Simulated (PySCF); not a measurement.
```xyz
23

C    -3.2320    1.1754    0.6297
Si   -2.1704   -0.3437    1.0016
N    -0.7385   -0.3824   -0.0089
Si   -0.7184    0.5183   -1.5099
Si    0.4676   -1.5732    0.3894
C     2.2040   -0.9867   -0.1181
C     2.5098    0.4242    0.3906
C     3.8134    0.8478   -0.0470
N     4.8539    1.1528   -0.4116
H    -3.5896    1.1777   -0.3948
H    -4.1001    1.1888    1.2811
H    -2.6851    2.0990    0.7909
H    -1.7118   -0.3015    2.3939
H    -2.9355   -1.5755    0.7642
H    -0.6798    1.9459   -1.1738
H     0.4757    0.1446   -2.2635
H    -1.9102    0.2050   -2.3002
H     0.1855   -2.8509   -0.2749
H     0.4485   -1.7291    1.8471
H     2.3186   -1.0074   -1.2017
H     2.9441   -1.6806    0.2818
H     1.7657    1.1281    0.0069
H     2.4798    0.4505    1.4835
```

Geometry: GFN2-xTB.

All numbers below come from PBE0/pcSseg-1, SCF density, gas phase, non-relativistic (PySCF 2.14.0).

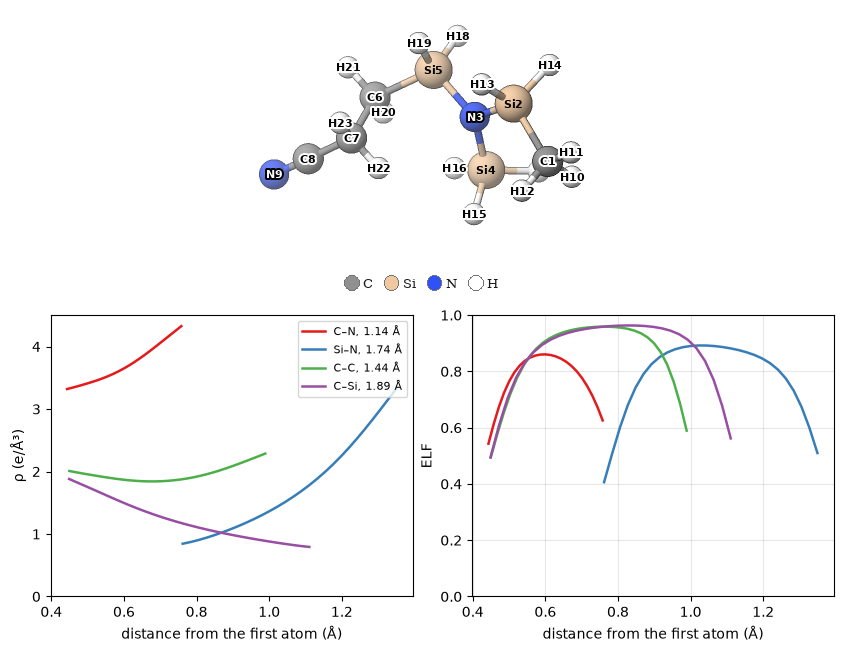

C4H14N2Si3. Electron density and electron localisation function along straight lines between neighbouring atoms. The curves leave out the atomic cores. The structure is drawn too.

**Compare the contacts.**

C–N (1.14 Å): the density is about 3.6 e/Å³ at the midpoint; the ELF peaks at about 0.85 between the atoms: a short, multiple covalent bond.
Si–N (1.74 Å): ρ is about 1 e/Å³ halfway; the ELF peaks at about 0.90 between the atoms (a shared but strongly polarised pair).
C–C (1.44 Å): the density is about 1.9 e/Å³ at the midpoint; the ELF peaks at about 0.95 between the atoms: localised, covalent bonding.
C–Si (1.89 Å): ρ is about 0.93 e/Å³ halfway; the ELF peaks at about 0.95 between the atoms; localised, covalent bonding.

Timing: the PBE0/pcSseg-1 NMR shielding run behind this (23 atoms in its input) took 86 s of wall time on one thread of Arm Neoverse V1, with a peak memory of 1.1 GiB. The host was shared with other jobs.
